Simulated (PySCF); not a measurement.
# C4H9NO2: the cost of one run

Computed with PySCF 2.14.0, with density-fitted response routines of our own, on a single molecule in the gas phase. Atoms are numbered from 0 throughout.

## (1) The molecule as given

16 atoms, charge 0, multiplicity 1; geometry from: GFN2-xTB. The atoms were then displaced at random by about 0.01 Å, so the start is not that level's minimum.

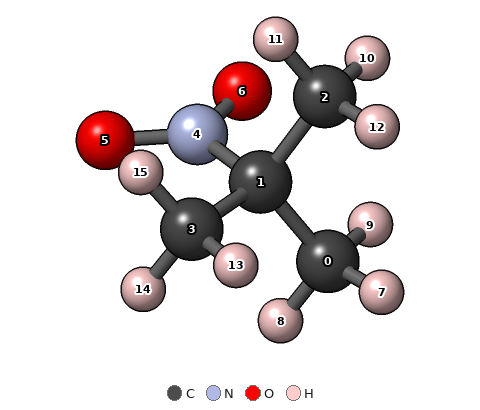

The starting geometry (carbon dark grey, nitrogen light blue, oxygen red, hydrogen pink), atoms numbered.

## (2) Geometry optimisation at PBE0-D3(BJ)/def2-SVP

What the job is given:

```
{"job": {"xc": "PBE0", "basis": "def2-SVP", "d3": "d3bj", "grid": 1, "shake": 0.01, "kind": "geom"}, "charge": 0, "multiplicity": 1}
C     -0.805650    -0.664160    -1.076620
C     -0.035390     0.019770     0.039080
C      1.096310     0.859240    -0.531100
C      0.490780    -0.986260     1.060190
N     -0.970840     0.979890     0.697550
O     -1.210740     0.841720     1.877750
O     -1.420070     1.858570     0.013800
H     -0.161200    -1.282920    -1.666000
H     -1.641430    -1.230520    -0.654860
H     -1.246550     0.115510    -1.731180
H      0.718650     1.631050    -1.172960
H      1.682980     1.337500     0.286650
H      1.764940     0.237570    -1.097930
H      1.117420    -1.689370     0.593260
H     -0.381310    -1.551350     1.489750
H      0.983050    -0.478640     1.883350
```

Command:

```bash
$ OMP_NUM_THREADS=1 python probes_run.py task.json out
```

One launch serves the whole session: the jobs run in the order shown.

**Question.** How long does this first job take on 1 thread of Arm Neoverse V1, shared host, and how much memory does it need?

About 57 s, with a peak of 0.59 GiB.
